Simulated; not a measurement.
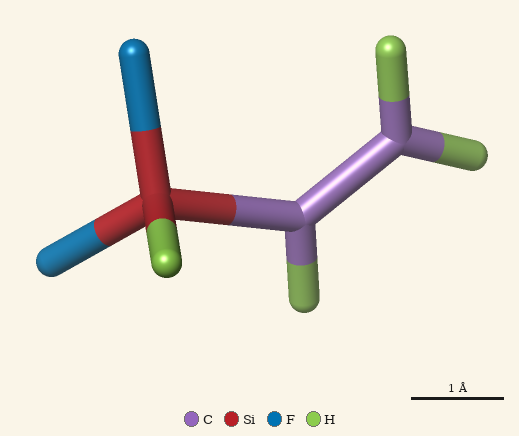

This is the input geometry for a relaxation of C₂H₄F₂Si (coarse preliminary run). A stick model, seen at a tilt.

The start comes from a force field.

The calculation used RKS PBE-D4/def2-SVP.

Input file:
```yaml
crystal:
  periodic: [false, false, false]
  atoms:
    - {symbol: C, position_ang: [0.853500, -0.805200, -1.113900]}
    - {symbol: C, position_ang: [-0.247900, -0.570300, -0.314800]}
    - {symbol: Si, position_ang: [-0.477500, 0.748700, 0.934800]}
    - {symbol: F, position_ang: [0.513000, 2.021600, 0.509600]}
    - {symbol: F, position_ang: [-1.989200, 1.156900, 0.967900]}
    - {symbol: H, position_ang: [1.680000, -0.098600, -1.110800]}
    - {symbol: H, position_ang: [0.834200, -1.573800, -1.839700]}
    - {symbol: H, position_ang: [-1.061400, -1.212900, -0.380300]}
    - {symbol: H, position_ang: [-0.016100, 0.287400, 2.330000]}
basis:
  gaussian: {orbitals: def2-SVP}
hamiltonian: {xc: pbe, dispersion: d4}
relax: {f_tol: 0.03, max_steps: 200}
```

### Where does the relaxation end?

The atom that moves furthest after the best rigid fit is H8 (0.44 Å). By element the largest moves are H 0.44 Å, F 0.36 Å, C 0.17 Å, Si 0.08 Å. Near-neighbour distances that change, for instance: C2–H8 1.039 → 1.106 Å, Si3–F5 1.566 → 1.632 Å, Si3–H9 1.540 → 1.493 Å, C1–H7 1.057 → 1.104 Å. Among the angles between lasting bonds that change: C1–C2–Si3 128.1° → 121.2°, Si3–C2–H8 113.0° → 119.6°, F4–Si3–F5 112.3° → 107.2°. Among other motions, groups turn about C2–Si3 by about 30°. After 7 geometry steps the energy has fallen by 0.377 eV. The largest force component goes from 3.7 to 0.022 eV/Å.

History of the run:

| step | E − E(0), eV | largest force component, eV/Å |
| --- | --- | --- |
| 0 | 0.0000 | 3.7320 |
| 1 | -0.1914 | 1.8550 |
| 2 | -0.2905 | 0.9689 |
| 3 | -0.3417 | 0.9193 |
| 4 | -0.3567 | 0.2894 |
| 5 | -0.3716 | 0.1145 |
| 6 | -0.3760 | 0.0887 |
| 7 | -0.3768 | 0.0215 |

Final geometry:

```xyz
9

C     0.7453   -0.6881   -1.1778
C    -0.2201   -0.7035   -0.2355
Si   -0.4150    0.6993    0.9619
F     0.7303    1.8102    0.6134
F    -1.8645    1.4203    0.7587
H     1.4453    0.1597   -1.2702
H     0.8773   -1.5151   -1.8967
H    -0.9053   -1.5696   -0.1783
H    -0.3047    0.3405    2.4072
```

The end point in the same view:

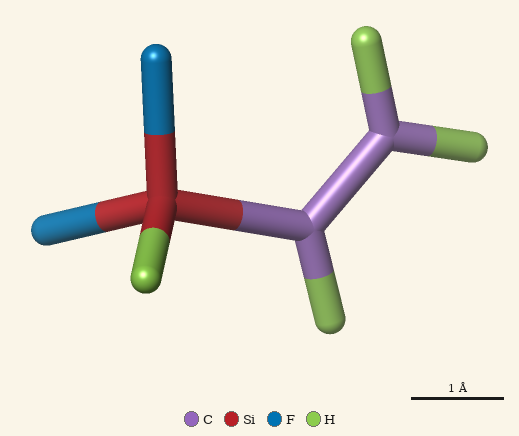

Run time: the run behind this (9 atoms in its input) needed 16 s (wall time) on 2 threads (processor not recorded). The program was a development build.
